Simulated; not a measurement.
## Run report: C₂H₆AlFO, molecular dynamics (part 1 of 5)

System: C₂H₆AlFO.
Method: UKS B3LYP/6-31G.

It belongs to a series of runs on one base structure; here: dynamics from the start. Figures and captions count atoms from 1; the log counts them from 0 in places.

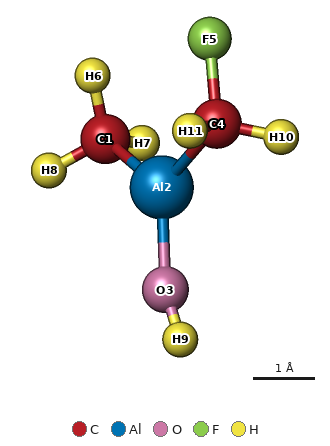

Figure 1. The starting structure (ball-and-stick view, seen at an oblique angle; atoms are numbered from 1 in the order of the input). Sticks mark near contacts.

## The input
```yaml
crystal:
  periodic: [false, false, false]
  atoms:
    - { symbol: C, position_ang: [-1.068116, 1.393828, -0.547356] }
    - { symbol: Al, position_ang: [0.167121, -0.121557, -0.384655] }
    - { symbol: O, position_ang: [0.937621, -0.721579, -1.78831] }
    - { symbol: C, position_ang: [0.600261, -1.027792, 1.351814] }
    - { symbol: F, position_ang: [-0.110292, -0.303582, 2.410687] }
    - { symbol: H, position_ang: [-1.699252, 1.484496, 0.343109] }
    - { symbol: H, position_ang: [-0.514462, 2.334995, -0.664214] }
    - { symbol: H, position_ang: [-1.710845, 1.282293, -1.428435] }
    - { symbol: H, position_ang: [1.521789, -1.296052, -2.279875] }
    - { symbol: H, position_ang: [1.668278, -1.006945, 1.60677] }
    - { symbol: H, position_ang: [0.273397, -2.075104, 1.401065] }
magnetization:
  spin_polarized: true
basis:
  gaussian: { orbitals: "6-31G" }
hamiltonian:
  xc: b3lyp
md:
  timestep: 1.0
  n_steps: 150
  ensemble: nve_milne
  temperature: 500.0
  initial_velocities: maxwell_boltzmann
  seed: 567468
```

Machine: 1 thread of AMD EPYC (Zen 3), 24 GiB of memory available, shared host.

Launched with:
```bash
dft run input.yaml --threads 1 --pin off --max-ram 2048MiB --backend cpu --events-out ev --progress --plain --runs-dir out
```

## What the program printed
```
Engine: dft, x86_64-unknown-linux-gnu
Functional definition: B3LYP
  parameter a0 = 0.2
  parameter ax = 0.72
  parameter ac = 0.81
  exchange = (1 - a0 - ax)*slater_x + ax*b88_x + a0*exact_x
  correlation = (1 - ac)*vwn_rpa_c + ac*lyp_c
815 factors; integrals over basis functions are off by at most 1.7e-4 eV
mean field evaluation 1: about -13520.8294 eV, gradient 5.2e1 eV
mean field evaluation 2: about -13498.1343 eV, gradient 8.8e1 eV
mean field evaluation 4: about -13531.9688 eV, gradient 3.5e0 eV
mean field evaluation 8: about -13532.0253 eV, gradient 8.3e-2 eV
mean field -13532.02535949 eV, -497.2927596251 hartree, gradient 7.5e-5 eV, S^2 0.000000; 0 other end points of the search recorded, 0 dependent functions left out
the calculation of the forces begins
reference -13532.02561475 eV, -497.2927690058 hartree; 24, 24 occupied and 37, 37 virtual orbitals, 815 factors
md step     0: t =     0.00 fs  T =   500.0 K  F+E_penalty+E_count = -13532.02535949 eV  E_kin = 0.581670 eV  conserved = -13531.44368950 eV  (26 SCF iters)
these checks for a lower state are left out or cut short: starts, cluster_reference, orbital_swaps, neighbouring_geometries, increment
815 factors; integrals over basis functions are off by at most 1.7e-4 eV
mean field evaluation 16: about -13531.9849 eV, gradient 1.4e-2 eV
mean field -13531.97860351 eV, -497.2910413744 hartree, gradient 6.9e-6 eV, S^2 0.000000; 0 other end points of the search recorded, 0 dependent functions left out
the calculation of the forces begins
reference -13531.97885818 eV, -497.2910507335 hartree; 24, 24 occupied and 37, 37 virtual orbitals, 815 factors
md step     1: t =     1.00 fs  T =   461.8 K  F+E_penalty+E_count = -13531.97860351 eV  E_kin = 0.537287 eV  conserved = -13531.44131653 eV  (29 SCF iters)
[... from here on the SCF iterations and repeated set-up lines of each step are left out, up to the last step ...]
md step     2: t =     2.00 fs  T =   377.6 K  F+E_penalty+E_count = -13531.88261788 eV  E_kin = 0.439306 eV  conserved = -13531.44331199 eV  (30 SCF iters)
md step     3: t =     3.00 fs  T =   307.9 K  F+E_penalty+E_count = -13531.80212072 eV  E_kin = 0.358218 eV  conserved = -13531.44390265 eV  (30 SCF iters)
md step     4: t =     4.00 fs  T =   269.3 K  F+E_penalty+E_count = -13531.75726117 eV  E_kin = 0.313261 eV  conserved = -13531.44400048 eV  (30 SCF iters)
md step     5: t =     5.00 fs  T =   239.1 K  F+E_penalty+E_count = -13531.72191613 eV  E_kin = 0.278197 eV  conserved = -13531.44371896 eV  (31 SCF iters)
md step     6: t =     6.00 fs  T =   197.7 K  F+E_penalty+E_count = -13531.67272331 eV  E_kin = 0.229973 eV  conserved = -13531.44274988 eV  (30 SCF iters)
md step     7: t =     7.00 fs  T =   157.5 K  F+E_penalty+E_count = -13531.62718196 eV  E_kin = 0.183240 eV  conserved = -13531.44394213 eV  (30 SCF iters)
md step     8: t =     8.00 fs  T =   156.3 K  F+E_penalty+E_count = -13531.62568538 eV  E_kin = 0.181809 eV  conserved = -13531.44387678 eV  (30 SCF iters)
md step     9: t =     9.00 fs  T =   205.8 K  F+E_penalty+E_count = -13531.68338602 eV  E_kin = 0.239421 eV  conserved = -13531.44396467 eV  (30 SCF iters)
md step    10: t =    10.00 fs  T =   276.0 K  F+E_penalty+E_count = -13531.76429784 eV  E_kin = 0.321040 eV  conserved = -13531.44325784 eV  (30 SCF iters)
md step    11: t =    11.00 fs  T =   316.5 K  F+E_penalty+E_count = -13531.81161725 eV  E_kin = 0.368228 eV  conserved = -13531.44338885 eV  (30 SCF iters)
md step    12: t =    12.00 fs  T =   310.3 K  F+E_penalty+E_count = -13531.80501879 eV  E_kin = 0.360943 eV  conserved = -13531.44407559 eV  (29 SCF iters)
md step    13: t =    13.00 fs  T =   281.2 K  F+E_penalty+E_count = -13531.77058031 eV  E_kin = 0.327096 eV  conserved = -13531.44348459 eV  (30 SCF iters)
md step    14: t =    14.00 fs  T =   261.3 K  F+E_penalty+E_count = -13531.74743664 eV  E_kin = 0.304032 eV  conserved = -13531.44340417 eV  (31 SCF iters)
md step    15: t =    15.00 fs  T =   260.2 K  F+E_penalty+E_count = -13531.74602637 eV  E_kin = 0.302683 eV  conserved = -13531.44334324 eV  (30 SCF iters)
md step    16: t =    16.00 fs  T =   259.2 K  F+E_penalty+E_count = -13531.74559185 eV  E_kin = 0.301548 eV  conserved = -13531.44404423 eV  (31 SCF iters)
md step    17: t =    17.00 fs  T =   244.0 K  F+E_penalty+E_count = -13531.72721950 eV  E_kin = 0.283822 eV  conserved = -13531.44339701 eV  (28 SCF iters)
md step    18: t =    18.00 fs  T =   225.3 K  F+E_penalty+E_count = -13531.70553582 eV  E_kin = 0.262144 eV  conserved = -13531.44339151 eV  (31 SCF iters)
md step    19: t =    19.00 fs  T =   237.5 K  F+E_penalty+E_count = -13531.72004195 eV  E_kin = 0.276309 eV  conserved = -13531.44373297 eV  (31 SCF iters)
md step    20: t =    20.00 fs  T =   287.3 K  F+E_penalty+E_count = -13531.77802368 eV  E_kin = 0.334283 eV  conserved = -13531.44374034 eV  (32 SCF iters)
md step    21: t =    21.00 fs  T =   333.3 K  F+E_penalty+E_count = -13531.83170872 eV  E_kin = 0.387734 eV  conserved = -13531.44397478 eV  (31 SCF iters)
md step    22: t =    22.00 fs  T =   330.9 K  F+E_penalty+E_count = -13531.82790674 eV  E_kin = 0.384910 eV  conserved = -13531.44299689 eV  (31 SCF iters)
md step    23: t =    23.00 fs  T =   279.3 K  F+E_penalty+E_count = -13531.76859625 eV  E_kin = 0.324939 eV  conserved = -13531.44365763 eV  (31 SCF iters)
md step    24: t =    24.00 fs  T =   224.6 K  F+E_penalty+E_count = -13531.70518657 eV  E_kin = 0.261313 eV  conserved = -13531.44387322 eV  (31 SCF iters)
md step    25: t =    25.00 fs  T =   198.3 K  F+E_penalty+E_count = -13531.67462381 eV  E_kin = 0.230697 eV  conserved = -13531.44392635 eV  (31 SCF iters)
md step    26: t =    26.00 fs  T =   190.2 K  F+E_penalty+E_count = -13531.66455262 eV  E_kin = 0.221304 eV  conserved = -13531.44324895 eV  (32 SCF iters)
md step    27: t =    27.00 fs  T =   169.4 K  F+E_penalty+E_count = -13531.64027044 eV  E_kin = 0.197020 eV  conserved = -13531.44325047 eV  (32 SCF iters)
md step    28: t =    28.00 fs  T =   132.0 K  F+E_penalty+E_count = -13531.59775249 eV  E_kin = 0.153595 eV  conserved = -13531.44415763 eV  (32 SCF iters)
md step    29: t =    29.00 fs  T =   111.8 K  F+E_penalty+E_count = -13531.57372436 eV  E_kin = 0.130115 eV  conserved = -13531.44360978 eV  (31 SCF iters)
md step    30: t =    30.00 fs  T =   142.5 K  F+E_penalty+E_count = -13531.60975277 eV  E_kin = 0.165822 eV  conserved = -13531.44393105 eV  (32 SCF iters)
md step    31: t =    31.00 fs  T =   217.1 K  F+E_penalty+E_count = -13531.69596032 eV  E_kin = 0.252592 eV  conserved = -13531.44336786 eV  (31 SCF iters)
md step    32: t =    32.00 fs  T =   283.7 K  F+E_penalty+E_count = -13531.77407796 eV  E_kin = 0.330032 eV  conserved = -13531.44404553 eV  (31 SCF iters)
md step    33: t =    33.00 fs  T =   308.8 K  F+E_penalty+E_count = -13531.80281968 eV  E_kin = 0.359232 eV  conserved = -13531.44358719 eV  (31 SCF iters)
md step    34: t =    34.00 fs  T =   299.0 K  F+E_penalty+E_count = -13531.79089833 eV  E_kin = 0.347813 eV  conserved = -13531.44308522 eV  (32 SCF iters)
md step    35: t =    35.00 fs  T =   286.7 K  F+E_penalty+E_count = -13531.77709473 eV  E_kin = 0.333483 eV  conserved = -13531.44361182 eV  (28 SCF iters)
md step    36: t =    36.00 fs  T =   291.2 K  F+E_penalty+E_count = -13531.78271662 eV  E_kin = 0.338812 eV  conserved = -13531.44390431 eV  (31 SCF iters)
md step    37: t =    37.00 fs  T =   303.7 K  F+E_penalty+E_count = -13531.79704326 eV  E_kin = 0.353320 eV  conserved = -13531.44372317 eV  (32 SCF iters)
md step    38: t =    38.00 fs  T =   302.7 K  F+E_penalty+E_count = -13531.79491588 eV  E_kin = 0.352126 eV  conserved = -13531.44278978 eV  (31 SCF iters)
md step    39: t =    39.00 fs  T =   280.1 K  F+E_penalty+E_count = -13531.76983787 eV  E_kin = 0.325868 eV  conserved = -13531.44396939 eV  (31 SCF iters)
md step    40: t =    40.00 fs  T =   264.2 K  F+E_penalty+E_count = -13531.75122218 eV  E_kin = 0.307329 eV  conserved = -13531.44389355 eV  (32 SCF iters)
md step    41: t =    41.00 fs  T =   287.9 K  F+E_penalty+E_count = -13531.77867303 eV  E_kin = 0.334878 eV  conserved = -13531.44379537 eV  (31 SCF iters)
md step    42: t =    42.00 fs  T =   343.1 K  F+E_penalty+E_count = -13531.84275734 eV  E_kin = 0.399191 eV  conserved = -13531.44356646 eV  (30 SCF iters)
md step    43: t =    43.00 fs  T =   374.0 K  F+E_penalty+E_count = -13531.87870193 eV  E_kin = 0.435035 eV  conserved = -13531.44366732 eV  (30 SCF iters)
md step    44: t =    44.00 fs  T =   346.1 K  F+E_penalty+E_count = -13531.84658716 eV  E_kin = 0.402647 eV  conserved = -13531.44394031 eV  (31 SCF iters)
md step    45: t =    45.00 fs  T =   285.6 K  F+E_penalty+E_count = -13531.77569646 eV  E_kin = 0.332269 eV  conserved = -13531.44342708 eV  (31 SCF iters)
md step    46: t =    46.00 fs  T =   240.2 K  F+E_penalty+E_count = -13531.72297994 eV  E_kin = 0.279450 eV  conserved = -13531.44352988 eV  (30 SCF iters)
md step    47: t =    47.00 fs  T =   227.4 K  F+E_penalty+E_count = -13531.70804546 eV  E_kin = 0.264520 eV  conserved = -13531.44352593 eV  (31 SCF iters)
md step    48: t =    48.00 fs  T =   225.6 K  F+E_penalty+E_count = -13531.70641939 eV  E_kin = 0.262411 eV  conserved = -13531.44400851 eV  (30 SCF iters)
md step    49: t =    49.00 fs  T =   213.7 K  F+E_penalty+E_count = -13531.69173782 eV  E_kin = 0.248549 eV  conserved = -13531.44318847 eV  (30 SCF iters)
md step    50: t =    50.00 fs  T =   194.1 K  F+E_penalty+E_count = -13531.66935332 eV  E_kin = 0.225768 eV  conserved = -13531.44358513 eV  (31 SCF iters)
md step    51: t =    51.00 fs  T =   201.9 K  F+E_penalty+E_count = -13531.67905300 eV  E_kin = 0.234843 eV  conserved = -13531.44420994 eV  (31 SCF iters)
md step    52: t =    52.00 fs  T =   262.2 K  F+E_penalty+E_count = -13531.74876314 eV  E_kin = 0.304994 eV  conserved = -13531.44376872 eV  (31 SCF iters)
md step    53: t =    53.00 fs  T =   346.2 K  F+E_penalty+E_count = -13531.84696906 eV  E_kin = 0.402753 eV  conserved = -13531.44421618 eV  (31 SCF iters)
md step    54: t =    54.00 fs  T =   401.1 K  F+E_penalty+E_count = -13531.90974861 eV  E_kin = 0.466586 eV  conserved = -13531.44316303 eV  (28 SCF iters)
md step    55: t =    55.00 fs  T =   401.5 K  F+E_penalty+E_count = -13531.91025239 eV  E_kin = 0.467041 eV  conserved = -13531.44321094 eV  (31 SCF iters)
md step    56: t =    56.00 fs  T =   369.2 K  F+E_penalty+E_count = -13531.87349127 eV  E_kin = 0.429508 eV  conserved = -13531.44398344 eV  (31 SCF iters)
md step    57: t =    57.00 fs  T =   335.4 K  F+E_penalty+E_count = -13531.83391692 eV  E_kin = 0.390161 eV  conserved = -13531.44375544 eV  (30 SCF iters)
md step    58: t =    58.00 fs  T =   308.5 K  F+E_penalty+E_count = -13531.80209435 eV  E_kin = 0.358901 eV  conserved = -13531.44319309 eV  (31 SCF iters)
md step    59: t =    59.00 fs  T =   274.0 K  F+E_penalty+E_count = -13531.76211007 eV  E_kin = 0.318708 eV  conserved = -13531.44340232 eV  (31 SCF iters)
md step    60: t =    60.00 fs  T =   220.3 K  F+E_penalty+E_count = -13531.70026116 eV  E_kin = 0.256339 eV  conserved = -13531.44392243 eV  (31 SCF iters)
md step    61: t =    61.00 fs  T =   163.1 K  F+E_penalty+E_count = -13531.63321656 eV  E_kin = 0.189713 eV  conserved = -13531.44350383 eV  (31 SCF iters)
md step    62: t =    62.00 fs  T =   141.8 K  F+E_penalty+E_count = -13531.60889350 eV  E_kin = 0.165009 eV  conserved = -13531.44388461 eV  (32 SCF iters)
md step    63: t =    63.00 fs  T =   181.3 K  F+E_penalty+E_count = -13531.65432042 eV  E_kin = 0.210908 eV  conserved = -13531.44341288 eV  (33 SCF iters)
md step    64: t =    64.00 fs  T =   243.9 K  F+E_penalty+E_count = -13531.72793927 eV  E_kin = 0.283773 eV  conserved = -13531.44416669 eV  (31 SCF iters)
md step    65: t =    65.00 fs  T =   274.4 K  F+E_penalty+E_count = -13531.76301613 eV  E_kin = 0.319191 eV  conserved = -13531.44382525 eV  (31 SCF iters)
md step    66: t =    66.00 fs  T =   258.3 K  F+E_penalty+E_count = -13531.74356888 eV  E_kin = 0.300475 eV  conserved = -13531.44309370 eV  (32 SCF iters)
md step    67: t =    67.00 fs  T =   232.2 K  F+E_penalty+E_count = -13531.71378761 eV  E_kin = 0.270103 eV  conserved = -13531.44368414 eV  (32 SCF iters)
md step    68: t =    68.00 fs  T =   227.9 K  F+E_penalty+E_count = -13531.70900047 eV  E_kin = 0.265161 eV  conserved = -13531.44383936 eV  (31 SCF iters)
md step    69: t =    69.00 fs  T =   235.7 K  F+E_penalty+E_count = -13531.71842793 eV  E_kin = 0.274247 eV  conserved = -13531.44418124 eV  (32 SCF iters)
md step    70: t =    70.00 fs  T =   231.0 K  F+E_penalty+E_count = -13531.71145168 eV  E_kin = 0.268724 eV  conserved = -13531.44272790 eV  (31 SCF iters)
md step    71: t =    71.00 fs  T =   202.1 K  F+E_penalty+E_count = -13531.67867260 eV  E_kin = 0.235080 eV  conserved = -13531.44359252 eV  (31 SCF iters)
md step    72: t =    72.00 fs  T =   173.8 K  F+E_penalty+E_count = -13531.64629128 eV  E_kin = 0.202182 eV  conserved = -13531.44410975 eV  (28 SCF iters)
md step    73: t =    73.00 fs  T =   184.0 K  F+E_penalty+E_count = -13531.65827476 eV  E_kin = 0.214109 eV  conserved = -13531.44416598 eV  (31 SCF iters)
md step    74: t =    74.00 fs  T =   245.5 K  F+E_penalty+E_count = -13531.72923394 eV  E_kin = 0.285577 eV  conserved = -13531.44365656 eV  (32 SCF iters)
md step    75: t =    75.00 fs  T =   316.3 K  F+E_penalty+E_count = -13531.81145099 eV  E_kin = 0.368022 eV  conserved = -13531.44342920 eV  (31 SCF iters)
md step    76: t =    76.00 fs  T =   352.0 K  F+E_penalty+E_count = -13531.85381593 eV  E_kin = 0.409541 eV  conserved = -13531.44427467 eV  (31 SCF iters)
md step    77: t =    77.00 fs  T =   355.4 K  F+E_penalty+E_count = -13531.85700968 eV  E_kin = 0.413459 eV  conserved = -13531.44355108 eV  (31 SCF iters)
md step    78: t =    78.00 fs  T =   351.0 K  F+E_penalty+E_count = -13531.85196618 eV  E_kin = 0.408390 eV  conserved = -13531.44357643 eV  (31 SCF iters)
md step    79: t =    79.00 fs  T =   350.3 K  F+E_penalty+E_count = -13531.85081480 eV  E_kin = 0.407465 eV  conserved = -13531.44335010 eV  (31 SCF iters)
md step    80: t =    80.00 fs  T =   341.2 K  F+E_penalty+E_count = -13531.84100790 eV  E_kin = 0.396986 eV  conserved = -13531.44402172 eV  (31 SCF iters)
md step    81: t =    81.00 fs  T =   314.5 K  F+E_penalty+E_count = -13531.80929359 eV  E_kin = 0.365834 eV  conserved = -13531.44345966 eV  (31 SCF iters)
md step    82: t =    82.00 fs  T =   267.4 K  F+E_penalty+E_count = -13531.75455904 eV  E_kin = 0.311112 eV  conserved = -13531.44344714 eV  (31 SCF iters)
md step    83: t =    83.00 fs  T =   219.3 K  F+E_penalty+E_count = -13531.69878033 eV  E_kin = 0.255088 eV  conserved = -13531.44369247 eV  (31 SCF iters)
md step    84: t =    84.00 fs  T =   205.0 K  F+E_penalty+E_count = -13531.68233543 eV  E_kin = 0.238514 eV  conserved = -13531.44382123 eV  (31 SCF iters)
md step    85: t =    85.00 fs  T =   241.5 K  F+E_penalty+E_count = -13531.72548543 eV  E_kin = 0.280986 eV  conserved = -13531.44449904 eV  (29 SCF iters)
md step    86: t =    86.00 fs  T =   296.4 K  F+E_penalty+E_count = -13531.78797267 eV  E_kin = 0.344783 eV  conserved = -13531.44319015 eV  (31 SCF iters)
md step    87: t =    87.00 fs  T =   319.0 K  F+E_penalty+E_count = -13531.81491621 eV  E_kin = 0.371117 eV  conserved = -13531.44379887 eV  (31 SCF iters)
md step    88: t =    88.00 fs  T =   312.7 K  F+E_penalty+E_count = -13531.80768323 eV  E_kin = 0.363731 eV  conserved = -13531.44395175 eV  (31 SCF iters)
md step    89: t =    89.00 fs  T =   309.0 K  F+E_penalty+E_count = -13531.80312379 eV  E_kin = 0.359525 eV  conserved = -13531.44359862 eV  (30 SCF iters)
md step    90: t =    90.00 fs  T =   317.6 K  F+E_penalty+E_count = -13531.81335004 eV  E_kin = 0.369474 eV  conserved = -13531.44387607 eV  (31 SCF iters)
md step    91: t =    91.00 fs  T =   319.2 K  F+E_penalty+E_count = -13531.81470926 eV  E_kin = 0.371347 eV  conserved = -13531.44336236 eV  (29 SCF iters)
md step    92: t =    92.00 fs  T =   297.8 K  F+E_penalty+E_count = -13531.78995584 eV  E_kin = 0.346400 eV  conserved = -13531.44355584 eV  (32 SCF iters)
md step    93: t =    93.00 fs  T =   261.4 K  F+E_penalty+E_count = -13531.74767204 eV  E_kin = 0.304085 eV  conserved = -13531.44358735 eV  (31 SCF iters)
md step    94: t =    94.00 fs  T =   234.1 K  F+E_penalty+E_count = -13531.71665126 eV  E_kin = 0.272358 eV  conserved = -13531.44429321 eV  (31 SCF iters)
md step    95: t =    95.00 fs  T =   245.3 K  F+E_penalty+E_count = -13531.72867108 eV  E_kin = 0.285324 eV  conserved = -13531.44334702 eV  (32 SCF iters)
md step    96: t =    96.00 fs  T =   288.6 K  F+E_penalty+E_count = -13531.77981708 eV  E_kin = 0.335723 eV  conserved = -13531.44409421 eV  (31 SCF iters)
md step    97: t =    97.00 fs  T =   327.4 K  F+E_penalty+E_count = -13531.82517618 eV  E_kin = 0.380867 eV  conserved = -13531.44430915 eV  (31 SCF iters)
md step    98: t =    98.00 fs  T =   334.9 K  F+E_penalty+E_count = -13531.83284535 eV  E_kin = 0.389633 eV  conserved = -13531.44321230 eV  (32 SCF iters)
md step    99: t =    99.00 fs  T =   325.9 K  F+E_penalty+E_count = -13531.82290603 eV  E_kin = 0.379128 eV  conserved = -13531.44377807 eV  (30 SCF iters)
md step   100: t =   100.00 fs  T =   323.4 K  F+E_penalty+E_count = -13531.82005092 eV  E_kin = 0.376205 eV  conserved = -13531.44384586 eV  (31 SCF iters)
md step   101: t =   101.00 fs  T =   319.2 K  F+E_penalty+E_count = -13531.81569655 eV  E_kin = 0.371300 eV  conserved = -13531.44439630 eV  (31 SCF iters)
```

Time and hardware: the B3LYP/6-31G dynamics run behind this (11 atoms in its input) needed 10 min (wall time) on one thread of AMD EPYC 7B13 (Zen 3). The machine was shared, and the program was a development build.
